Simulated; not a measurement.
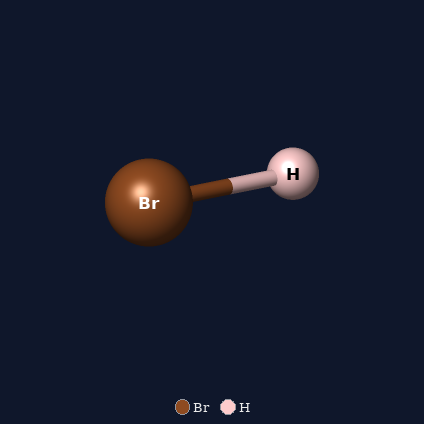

Harmonic vibrations computed with RKS PBE0-D4/def2-TZVP at a stationary point of the same level.

**Minimum or transition state?**

A minimum: no imaginary frequency, and the lowest mode lies at 2669 cm⁻¹.

**How many vibrational modes are there, and where do they lie?**

1 modes: 2669 cm⁻¹.

The PBE0-D4/def2-TZVP vibrational analysis behind this (2 atoms in its input) took 1.7 s of wall time on 4 threads of Arm Neoverse V2. The host was shared with other jobs. The program was a development build.
